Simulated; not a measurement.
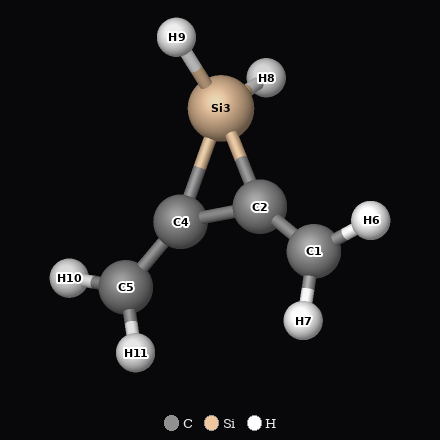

The system is C₄H₆Si, SMILES C=C1[SiH2]C1=C; the picture shows the reference structure. 
- The first coordinate is: dihedral H6–C1–C2–Si3; the second: dihedral Si3–C4–C5–H10.
- Nothing is relaxed (all other coordinates rigid).
- The grid has 18 × 18 points.
- Energies are in kJ/mol, from the relaxed molecule at the same level.
- Energies and slopes of some neighbouring points disagree (a jump in structure or state, or too coarse a mesh). The dihedral twists a double bond; near 90° a spin-restricted reference is unreliable.
- Level of theory: RKS r2SCAN0-D4/def2-SVP.

Its coordinates:

```xyz
11

C    -1.3704    1.3562    0.0796
C    -0.4956    0.3882    0.3556
Si    0.3639   -0.8170    1.4533
C     0.5112   -0.4067   -0.3373
C     1.0151   -0.5332   -1.5655
H    -2.0222    1.7712    0.8482
H    -1.4667    1.7691   -0.9277
H    -0.3204   -2.0589    1.8821
H     1.3909   -0.3530    2.4148
H     1.8015   -1.2545   -1.7871
H     0.6582    0.0815   -2.3956
```

Range: dihedral H6–C1–C2–Si3 from −180 to 160°; dihedral Si3–C4–C5–H10 from −180 to 160°.

What will the energy surface look like?

The lowest grid point is at dihedral H6–C1–C2–Si3 = 0°, dihedral Si3–C4–C5–H10 = 0°, 0 kJ/mol from the relaxed molecule at the same level. Some other grid points that lie below all their computed neighbours, which need not make them true minima: dihedral H6–C1–C2–Si3 = 0°, dihedral Si3–C4–C5–H10 = −180° (0.03 kJ/mol higher); dihedral H6–C1–C2–Si3 = −180°, dihedral Si3–C4–C5–H10 = 0° (0.03 kJ/mol higher); dihedral H6–C1–C2–Si3 = −180°, dihedral Si3–C4–C5–H10 = −180° (0.06 kJ/mol higher). The highest grid point, dihedral H6–C1–C2–Si3 = −80°, dihedral Si3–C4–C5–H10 = 120°, lies 336 kJ/mol above the lowest.

```tsv
dihedral Si3–C4–C5–H10 ↓, dihedral H6–C1–C2–Si3 →	−160	−120	−80	−40	0	40	80	120	160
160	26	136	265	86	15	67	226	165	35
120	134	207	336	223	135	159	269	305	165
80	269	334	304	239	234	327	329	269	225
40	89	227	238	101	63	145	327	159	67
0	16	138	231	61	0	63	234	135	15
−40	67	160	329	141	61	101	239	223	86
−80	223	269	330	329	231	238	304	336	265
−120	168	310	268	160	138	227	334	207	136
−160	37	168	223	66	16	89	269	134	26
```

The table holds every second grid line.

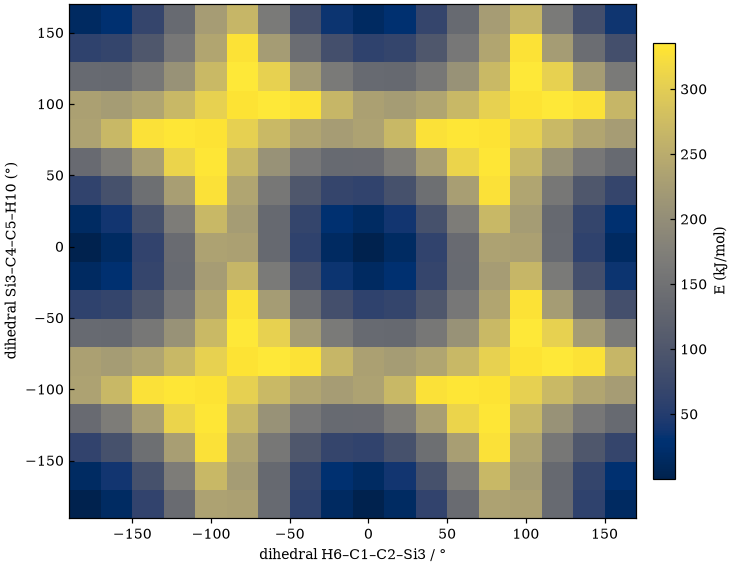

In the figure: one coloured cell a grid point.

The whole map (324 points run) took 27 min on 1 thread of Intel(R) Xeon(R) Platinum 8488C (Sapphire Rapids) (shared host).
